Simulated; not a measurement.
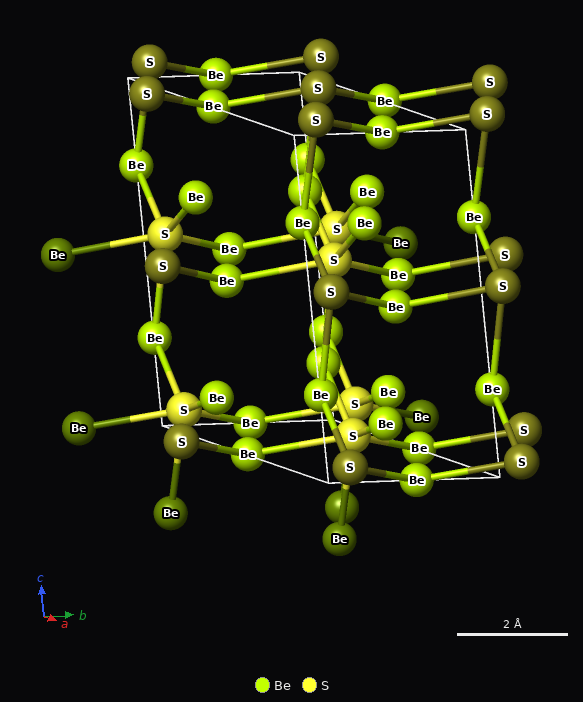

*The input geometry (ball-and-stick view of the cell 2 times as large as that of the calculation, set on its symmetry axes, seen slightly off an axis; neighbours outside the cell are drawn fainter).*

# Run report: Be₃S, single-point calculation

The run: single-point calculation of Be₃S (Cm, 8 atoms in the cell). Method and program: DFT, PBE, plane waves, PAW, no spin polarisation.

The structure was made by swapping elements on the sites of another compound; it need not be a known phase.

Log
```
scf.n_extra_bands = 16 over 12 filled bands (N_el = 24.0): the run solves 28 bands
Engine: dft, aarch64-unknown-linux-gnu
Pseudopotentials: kind: paw
Pseudopotential: Be, paw, valence charge 2, recommended cutoff 420 eV (normal), Be.paw
Pseudopotential: S, paw, valence charge 6, recommended cutoff 420 eV (normal), S.paw
Functional definition: PBE
  parameter kappa = 0.804
  parameter beta = 0.06672455060314922
  exchange = pbe_x(kappa = kappa, mu = beta*pi^2/3)
  correlation = pbe_c(beta = beta)
Crystal: 8 atoms, lattice volume = 103.356 Å³
Basis set: ecut = 420 eV, 1993 PW (Γ), exchange–correlation on 72×72×90 points (8 copies of the dense FFT grid, shifted against one another)
Bands: 28, of which v1, the nominal top of the filled ones, is band 12 counted from 1 (11 counted from 0)
Symmetry: 2 space group operations
Space group: Cm (ITA 8), of the structure as read, at distance tolerance 4.7e-5 Å
k-points: 242 of 864 (time reversal used)
Non-local potential: Be, projectors of the file, l = 0: 2, l = 1: 2, l = 2: 1
Non-local potential: S, projectors of the file, l = 0: 2, l = 1: 2, l = 2: 2
PAW form: soft (Blöchl's): semilocal exchange-correlation on the pseudo side does not see the compensation charge
PAW one-centre angular grid: Be, 110 points (default); XC on 64 Gauss nodes
PAW one-centre angular grid: S, 110 points (default); XC on 64 Gauss nodes
Initial density: superposition of atomic densities (neutral atoms: chi_scale 0, normalization atom), corrected by the library's trained network
Initial wavefunctions: pseudopotential atomic-orbital guess
Functional: x = pbe(κ = 0.804, μ = 0.2195149727645171), c = pbe(β = 0.06672455060314922)
SCF iter   1: F=—  HF=-2360.960873 eV  |F-HF|=—  |Δ(HF+E_count)|=         —  Δρ=4.51e-3  dr2=4.97e-2  ethr=1.77e-3  ⟨swp⟩=6.5  Hψ=37866  notcnv=0  defer=943
preconditioner: auto → Kerker (q_TF=auto, 2.139 Å⁻¹)  [metal: Δε(μ)=0.002 eV  Ē_g=12.101 eV  σ=0.100 eV  W_gap=0.01  n_scr=16 (ndim 8)  ℏωp=17.9 eV  f_vac=0.003  D(μ)=1.13/eV (n_scr^D=6)]
SCF iter   2: F=—  HF=-2360.952047 eV  |F-HF|=—  |Δ(HF+E_count)|=   8.83e-3  Δρ=2.78e-3  dr2=1.98e-2  ethr=2.07e-4  ⟨swp⟩=1.0  Hψ=8712  notcnv=0  defer=1084
SCF iter   3: F=—  HF=-2360.948134 eV  |F-HF|=—  |Δ(HF+E_count)|=   3.91e-3  Δρ=7.59e-4  dr2=1.06e-3  ethr=8.23e-5  ⟨swp⟩=2.5  Hψ=6955  notcnv=0  defer=1084
SCF iter   4: F=—  HF=-2360.947992 eV  |F-HF|=—  |Δ(HF+E_count)|=   1.43e-4  Δρ=2.83e-4  dr2=2.06e-4  ethr=4.40e-6  ⟨swp⟩=2.3  Hψ=7194  notcnv=0  defer=1084
SCF iter   5: F=—  HF=-2360.947995 eV  |F-HF|=—  |Δ(HF+E_count)|=   2.98e-6  Δρ=8.60e-5  dr2=1.26e-5  ethr=8.58e-7  ⟨swp⟩=2.8  Hψ=6876  notcnv=0  defer=1084
SCF iter   6: F=—  HF=-2360.948046 eV  |F-HF|=—  |Δ(HF+E_count)|=   5.10e-5  Δρ=3.05e-5  dr2=1.46e-6  ethr=5.25e-8  ⟨swp⟩=2.0  Hψ=7302  notcnv=0  defer=1208
SCF iter   7: F=-2360.948046 eV  HF=-2360.948046 eV  |F-HF|=4.23e-8  |Δ(HF+E_count)|=   6.46e-7  Δρ=5.74e-6  dr2=8.28e-8  ethr=4.17e-10  ⟨swp⟩=9.6  Hψ=39908  notcnv=0
SCF 1 converged in 7 iterations: F = -2360.948046 eV  dr2 = 8.28e-8
  greatest PAW one-centre occupation: 0.852 electrons in one spin orbital (limit 2), on the S atom at site 7 (counted from 0), in its partial waves of l = 0
```

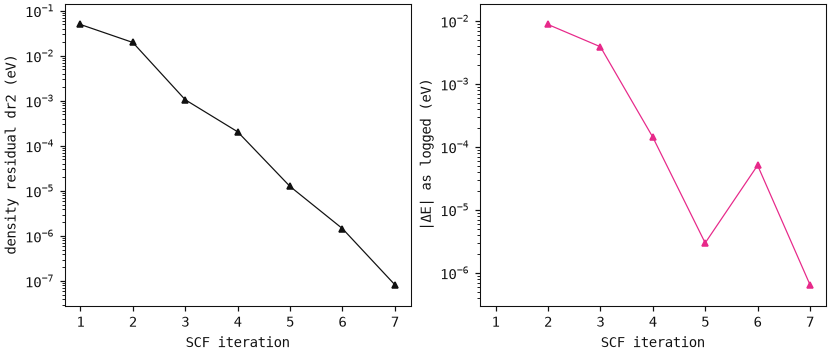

*Convergence of the self-consistent field: density residual dr2 and size of the energy change against the SCF iteration.*

The residual falls at every step.

```
SCF converged after 7 iterations
Free energy (F): -2360.948046 eV
Harris-Foulkes:  -2360.948046 eV  (|F-HF|=4.23e-8)
Internal energy: -2360.942190 eV  (E = F + TS)
E sigma→0 (E₀):  -2360.945118 eV
Entropy (-TS):   -0.005856 eV (-0.732 meV/atom)
Fermi energy:    5.893316 eV
--- Per-component energies (eV) ---
  E_band       = -9.137938
  E_kinetic    = 333.261489
  E_local      = -352.728350  (includes V_loc(G=0)·N_el)
  E_nonlocal   = 84.485107
  E_hartree    = 120.077443
  E_xc         = -309.724412
  E_vxc        = -295.705450  (∫ρ·V_xc dr)
  E_paw        = -1558.143062  (= ΣΔE_a)
  E_vpaw       = -18.604495  (= ΣTr[D̂ρ^β])
  E_aug_tail   = -0.000000  (compensation charges beyond the density's cutoff)
  E_ewald      = -678.170404
  E_smearing   = -0.005856  (= −TS)
  E_closure    = -0.000000  (closes the sum)
  Σ components = -2360.948046   (vs F -2360.948046, Δ=0.00e0)
--- Forces (eV/Å), atoms counted from 1 ---
  atom   1  Be     0.00060447     0.00000000     0.00691628
  atom   2  Be     0.00015206    -0.00000000    -0.00693761
  atom   3  Be    -0.00009949    -0.00000000    -0.00716564
  atom   4  Be    -0.00333145    -0.00000000     0.00554389
  atom   5  Be    -0.00174476    -0.00000000     0.00062898
  atom   6  Be     0.00386147    -0.00000000     0.00164409
  atom   7  S     -0.00266641     0.00000000     0.00650592
  atom   8  S      0.00336965    -0.00000000    -0.00711240
  max |Σ_I F_I| component: 1.46e-4 eV/Å
--- Stress (GPa, compression-positive) ---
        0.015605      -0.000000      -0.000008
       -0.000000      -0.032501      -0.000000
       -0.000006      -0.000000       0.033443
  P = ⅓ Tr σ = 0.0055 GPa (0.055 kbar)
--- Band table (eV; the first three rows and the last of 242) ---
  k-point 0: bands = ["-9.7561", "-8.8547", "-2.0367", "-1.4076", "-0.7937", "0.2822", "2.0261", "2.1311", "2.2759", "3.0480", "4.1957", "7.5386", "7.7118", "8.2197", "8.4695", "8.9305", "9.1973", "10.1988", "11.3901", "11.4306", "12.3997", "12.5416", "13.3726", "14.0707", "14.4438", "15.8119", "15.9036", "16.3307"]
  k-point 1: bands = ["-9.7095", "-8.9260", "-1.8643", "-1.4100", "-0.8279", "0.3737", "1.9115", "2.0613", "2.1654", "2.9943", "4.1285", "7.0979", "7.6099", "8.6142", "8.8047", "8.8293", "9.5599", "10.1179", "11.6115", "11.6271", "12.5098", "12.7140", "13.4062", "14.2227", "14.3364", "15.4652", "15.7522", "16.0326"]
  k-point 2: bands = ["-9.5806", "-9.1026", "-1.5276", "-1.3669", "-0.7806", "0.4228", "1.3209", "1.9589", "2.2501", "2.8719", "4.2478", "6.0681", "7.8067", "8.5644", "9.1421", "9.5529", "9.8863", "10.4847", "11.9313", "12.1788", "12.5418", "13.1961", "13.4860", "14.1083", "14.2903", "14.5622", "15.2662", "15.4583"]
  k-point 241: bands = ["-9.4242", "-9.2139", "-2.1817", "-1.8777", "-0.3840", "-0.0609", "2.2077", "2.4020", "2.7021", "2.7649", "5.8181", "6.4194", "8.6037", "8.8870", "8.9746", "9.1290", "9.2556", "9.7655", "10.6028", "10.8878", "12.1133", "12.1867", "12.4845", "12.8205", "14.3682", "14.4095", "14.7193", "15.0326"]
```

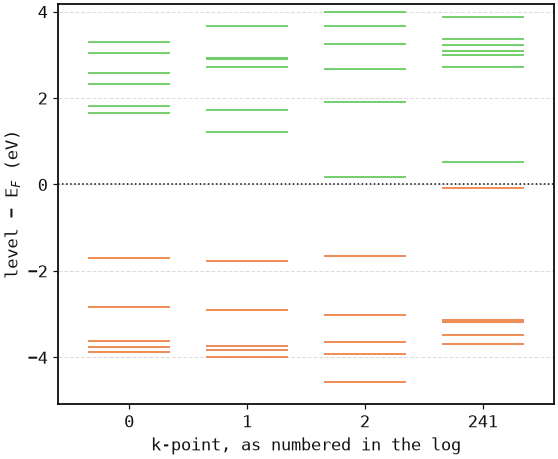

*Kohn–Sham levels near the Fermi level (dotted) at the few k-points that the log prints; levels within 0.02 eV of each other stand side by side.*

The system is metallic on the full mesh.

The run was set up as follows.

The input
```yaml
crystal:
  lattice:
    - [5.1018353978, -1.6405555986, 0.0038460051]
    - [5.1018353978, 1.6405555986, 0.0038460051]
    - [-2.1165182929, 0.0, 6.172712032]
  atoms:
    - { symbol: Be, position: [0.9987737825, 0.9987737825, 0.7484145743] }
    - { symbol: Be, position: [0.0070713351, 0.0070713351, 0.2545155053] }
    - { symbol: Be, position: [0.3491519549, 0.3491519549, 0.7140955099] }
    - { symbol: Be, position: [0.3569106035, 0.3569106035, 0.1395179818] }
    - { symbol: Be, position: [0.5156121608, 0.5156121608, 0.0033377108] }
    - { symbol: Be, position: [0.4911400487, 0.4911400487, 0.4981030987] }
    - { symbol: S, position: [0.1363587907, 0.1363587907, 0.5726939193] }
    - { symbol: S, position: [0.1455134452, 0.1455134452, 0.0693216999] }
basis:
  ecutwfc: 420
kpoints:
  mp_grid: { grid: [12, 12, 6] }
hamiltonian:
  xc: pbe
scf:
  occupations: { method: gaussian, width: 0.1 }
  n_extra_bands: 16
output:
  forces: true
  eigenvalues: true
  stress: true
```

Run as:
```bash
dft run input.yaml --threads 1 --pin off --max-ram 2560MiB --backend cpu --events-out ev --progress --plain --runs-dir out
```

Results in brief

```tsv
quantity	value
outcome	converged
space group (tolerance 0.01 Å)	Cm (8)
electrons treated	24
free energy	−2360.9480 eV
Fermi energy	5.893 eV
gap on the k-point mesh	none (metallic)
pressure	0.01 GPa
largest force (length of the vector)	0.008 eV/Å
hardware	1 thread of Arm Neoverse V2, 24 GiB of memory available, shared host
wall time	59 s
peak memory	0.79 GiB
```

Notes

Settings chosen away from the usual ones: scf.n_extra_bands set to 16.
